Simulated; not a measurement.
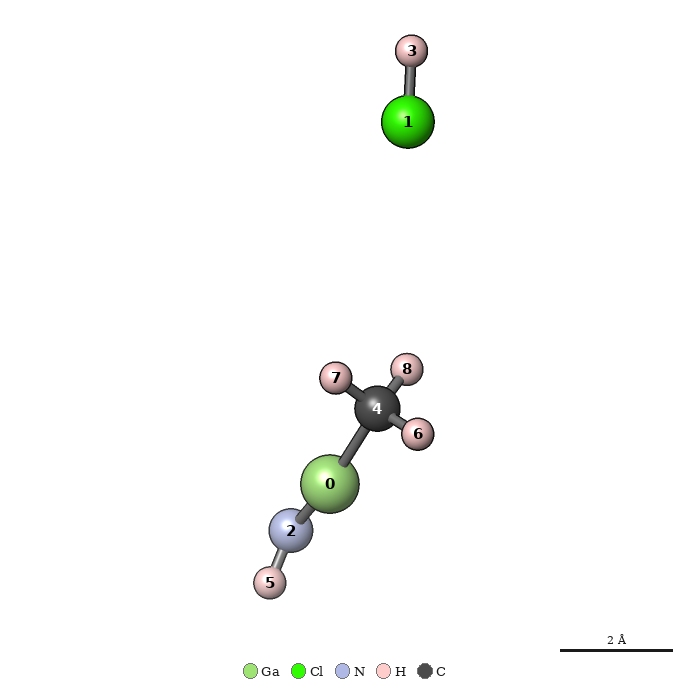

The picture shows the input geometry. Atoms are numbered from 0, in the order of the input.

Input:

```yaml
crystal:
  periodic: [false, false, false]
  atoms:
    - {symbol: Ga, position_ang: [-1.509942, -1.151332, -1.035932]}
    - {symbol: Cl, position_ang: [3.517772, 2.028671, 2.401818]}
    - {symbol: N, position_ang: [-2.220404, -2.685538, -1.071396]}
    - {symbol: H, position_ang: [4.508120, 2.279059, 3.165408]}
    - {symbol: C, position_ang: [-0.525183, 0.416899, -0.486596]}
    - {symbol: H, position_ang: [-2.765246, -3.051350, -1.849712]}
    - {symbol: H, position_ang: [-1.053867, 1.327792, -0.801964]}
    - {symbol: H, position_ang: [0.479992, 0.412111, -0.931311]}
    - {symbol: H, position_ang: [-0.431142, 0.423687, 0.609784]}
basis:
  gaussian: {orbitals: def2-SVP}
hamiltonian: {xc: pbe0, dispersion: d4}
phonons: {}
scf: {lower_state_search: off}
```

Command:

```sh
dft run in.yaml --threads 4 --pin off --events-out ev --progress --plain --max-ram 9574MiB
```

What the program printed (its end):

```
the calculation of the forces begins
reference -67481.13816840 eV, -2479.8860873303 hartree; 33, 33 occupied and 70, 70 virtual orbitals, 1103 factors
these checks for a lower state are left out or cut short: stability, starts, cluster_reference, orbital_swaps, neighbouring_geometries, increment
1103 factors; integrals over basis functions are off by at most 3.7e-4 eV
mean field -67481.13802179 eV, -2479.8860819428 hartree, gradient 2.6e-6 eV, S^2 0.000000; 0 other end points of the search recorded, 0 dependent functions left out
the calculation of the forces begins
reference -67481.13805603 eV, -2479.8860832007 hartree; 33, 33 occupied and 70, 70 virtual orbitals, 1103 factors
these checks for a lower state are left out or cut short: stability, starts, cluster_reference, orbital_swaps, neighbouring_geometries, increment
1103 factors; integrals over basis functions are off by at most 3.6e-4 eV
mean field -67481.13806940 eV, -2479.8860836922 hartree, gradient 2.8e-6 eV, S^2 0.000000; 0 other end points of the search recorded, 0 dependent functions left out
the calculation of the forces begins
reference -67481.13810362 eV, -2479.8860849499 hartree; 33, 33 occupied and 70, 70 virtual orbitals, 1103 factors
WARN: phonons: 4 modes above zero are rigid motions of the cell's bodies and no vibrations: the zero-point energy, free energy, entropy and heat capacity leave them out. With what each would have added to F at 1000 K, by the weight of its row in the mesh: 0.00 cm⁻¹ (-1.057 eV; rigid weight 1.000, of which rotation 0.000), 2.54 cm⁻¹ (-0.484 eV; rigid weight 0.825, of which rotation 0.825), 4.63 cm⁻¹ (-0.432 eV; rigid weight 0.979, of which rotation 0.979), 18.26 cm⁻¹ (-0.314 eV; rigid weight 0.613, of which rotation 0.613). A body is a set of atoms that hang together within twice the van der Waals contact; here: 9 atoms, out of reach of every periodic image. What nothing holds moves and turns at no cost, which is at zero frequency: what stands here is left by the forces on the atoms, the periodic images, the SCF threshold and the grid, and changes its size and its sign with the last two. The forces' share comes down as the geometry is relaxed further. 1 mode above zero would be a rigid motion if what is in doubt were free, and is counted in the zero-point energy, free energy, entropy and heat capacity. With what each adds to F at 1000 K, by the weight of its row in the mesh: 6.67 cm⁻¹ (-0.400 eV; rigid weight 0.987, of which rotation 0.440). The body of 9 atoms, out of reach of every periodic image, is 2 pieces, each of atoms that hang together within van der Waals contact, which lie beyond contact and within twice that of one another (atoms 1 and 4, taken in the periodic images in which they do not hang together, stand 5.22 Å apart and are out of reach from 7.16 Å). If the pieces are bound to each other, these are vibrations of the whole and the sums are right; if not, set them further apart, from one another and from their images. Atoms are counted from 0 in the run's list of atoms, and not in a supercell that the run derives from it; the header of the second-order force-constant file, where the run writes one, gives the list as its `site` lines. If the cell is meant as a crystal, declare phonons.rigid_motions: translations: the three translations of the whole cell alone are then left out, and nothing is said of the modes in doubt. The least rigid weight left out is 0.61347 and the largest kept is 0.25536. The rigid motions are mixed with soft vibrations: those modes' frequencies are not settled, nor the sums by as much as one such mode adds.
WARN: phonons: modes at or below zero, which the zero-point energy, F, S and C_V leave out: 4, the lowest at -272.18 cm⁻¹. A minimum has none, and a first-order saddle one
Total energy: -67481.23187959 eV, -2479.8895311532 hartree
Atom 0 at    -1.509942    -1.151332    -1.035932 Å, force    -0.004014    -0.036984     0.005586 eV/Å
Atom 1 at     3.517772     2.028671     2.401818 Å, force    -0.268502    -0.066378    -0.207881 eV/Å
Atom 2 at    -2.220404    -2.685538    -1.071396 Å, force     0.009937     0.028402     0.002753 eV/Å
Atom 3 at     4.508120     2.279059     3.165408 Å, force     0.258283     0.062666     0.200615 eV/Å
Atom 4 at    -0.525183     0.416899    -0.486596 Å, force     0.013088     0.027984     0.012169 eV/Å
Atom 5 at    -2.765246    -3.051350    -1.849712 Å, force    -0.008983    -0.005627    -0.008730 eV/Å
Atom 6 at    -1.053867     1.327792    -0.801964 Å, force     0.002634    -0.013540     0.002260 eV/Å
Atom 7 at     0.479992     0.412111    -0.931311 Å, force    -0.004099     0.002017     0.002518 eV/Å
Atom 8 at    -0.431142     0.423687     0.609784 Å, force     0.001656     0.001461    -0.009290 eV/Å
Dipole moment:     0.478400     0.742400     0.052322 e Å
Vibrations: -272.18 -271.48 -21.30 -14.28 6.67 43.51 152.59 233.37 532.30 596.37 738.62 753.70 934.92 1225.82 1420.23 1423.81 3069.29 3099.61 3183.06 3190.05 3630.07 cm⁻¹, zero-point energy 1.502315 eV
Checks for a lower state left out: stability, starts, cluster_reference, orbital_swaps, neighbouring_geometries, increment
```

Run time: the PBE0-D4/def2-SVP run behind this (9 atoms in its input) needed 39 s of wall time on 4 threads of Arm Neoverse V2. The host was shared, so the time is rough. The program was a development build.
